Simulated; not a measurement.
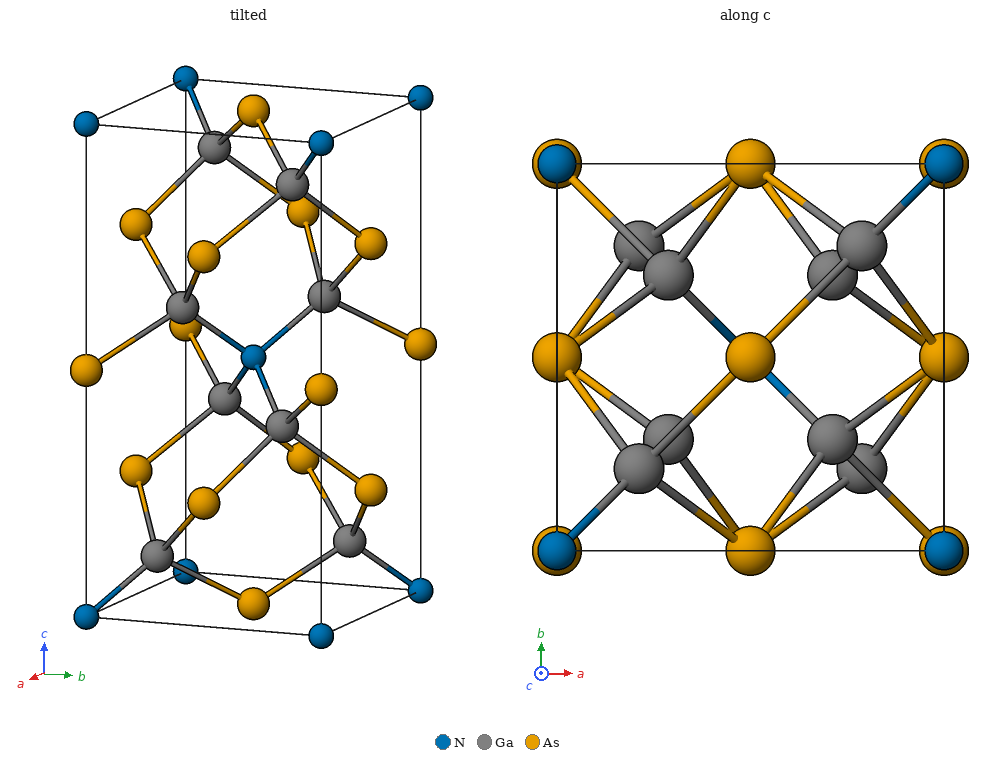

The crystal in a ball-and-stick representation, seen slightly off an axis and along the c axis. The conventional unit cell is drawn as a box.

Ga4As3N, space group I-42m (No. 121), a = 5.388 Å, b = 5.388 Å, c = 10.614 Å, α = 90.00°, β = 90.00°, γ = 90.00°. Origin of the cell: a structure type filled with these elements by a generator (whether the compound takes this form wasn't checked). Earlier steps of the study, as a rule a relaxation of our own, may have changed the cell and positions, so they can lie some per cent off the listed ones. The program was used for an electronic-structure calculation on it.

This one geometry was computed with an electronic-structure code (DFT, plane waves, PAW) at five levels of theory: PBE, r2SCAN, PBE with spin-orbit coupling, HSE06 and PBE0. It was relaxed beforehand with r2SCAN.

Which level gives the highest pressure at this volume, and what does that say about its equilibrium volume?

Answer. Highest: PBE (3.3 GPa) and PBE with spin-orbit coupling (3.3 GPa), which points to the largest equilibrium volume. Lowest, with the smallest volume: r2SCAN (0.0 GPa), HSE06 (0.4 GPa) and PBE0 (0.1 GPa). Levels within 0.5 GPa of each other can't be told apart.

How does the band gap change with the level of theory?

Answer. PBE with spin-orbit coupling: a gap of 0.09 eV, indirect, though the smallest direct gap is only 9 meV larger; PBE: a gap of 0.16 eV, indirect, though the smallest direct gap is only 3 meV larger; r2SCAN: a gap of 0.52 eV, indirect, though the smallest direct gap is only 2 meV larger; HSE06: a gap of 0.93 eV, indirect, though the smallest direct gap is only 2 meV larger; PBE0: a gap of 1.54 eV, indirect, though the smallest direct gap is only 2 meV larger.

Collect the results in a table.

Answer.
| level | cutoff (eV) | k-mesh of the run's cell | gap (eV) | pressure (GPa) |
| --- | --- | --- | --- | --- |
| PBE | 420 | 6×6×6 | 0.16 | 3.3 |
| r2SCAN | 500 | 6×6×6 | 0.52 | 0.0 |
| PBE with spin-orbit coupling | 420 | 6×6×6 | 0.09 | 3.3 |
| HSE06 | 420 | 4×4×4 | 0.93 | 0.4 |
| PBE0 | 420 | 4×4×4 | 1.54 | 0.1 |

Gaps are taken on the k-mesh, the band path or extra points of each run.

Time and hardware: 5 timed runs behind this (inputs of 8 atoms) took 19 s to 4 min of wall time each (median 87 s), on 4 threads of Arm Neoverse V2. Of these: PBE band structure, 19 s; r2SCAN single point, 21 s; PBE0 single point, 4 min; HSE06 single point, 4 min. Launch command: `dft run input.yaml --threads 4 --pin off --max-ram 6451MiB --backend cpu --events-out ev --progress --plain --runs-dir out`. Each time covers all that its run computed. The hosts were shared, so the times are rough. The program was a development build.
